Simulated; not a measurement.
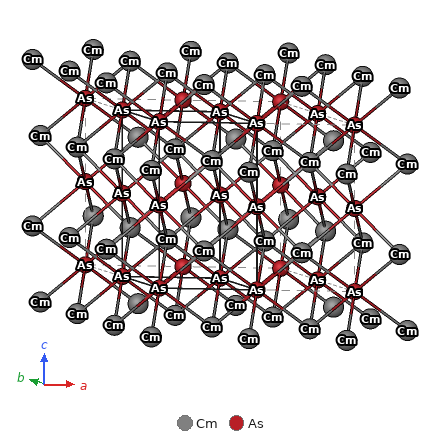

CmAs (space group P6_3/mmc, No. 194). Coordinates: coordinates from a relaxation at fixed volume with DFT PBEsol, scalar-relativistic, plane waves, PAW; the starting structure was generated, so it need not be a known form of this composition.

Bonds are taken as As–Cm below 3.3 Å; no other contact counts. Atoms with one bond or none are removed and atoms with two bonds are replaced by edges, until no such atom is left.

What kind of net remains, and which atoms are its nodes?

A binodal (6,6)-connected, three-periodic net: Cm is a 6-connected node; As is a 6-connected node, in the ratio 1:1.

Name the underlying net.

It is the nia net, known from NiAs.

Is the net interpenetrated?

It is a single net, without interpenetration.

Give the first ten terms of the coordination sequence (nodes one, two, three … edges away).

Cm: 6, 18, 42, 74, 114, 162, 222, 290, 366, 450; As: 6, 20, 42, 74, 114, 164, 222, 290, 366, 452.

The simplified net, drawn on the atoms' positions. Nodes are coloured by element. Edges to nodes outside the piece are drawn as stubs.

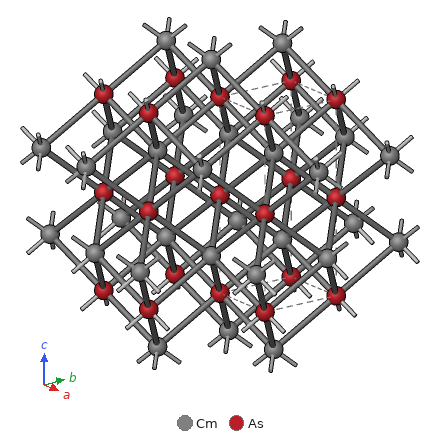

Cost: the PBEsol fixed-volume relaxation behind this (4 atoms in its input) needed 21 s of wall time on 4 threads of Intel Xeon Platinum 8488C (Sapphire Rapids). The command was `dft run input.yaml --threads 4 --pin off --max-ram 4096MiB --backend cpu --events-out ev --progress --plain --runs-dir out`. The host was shared with other jobs. The program was a development build.
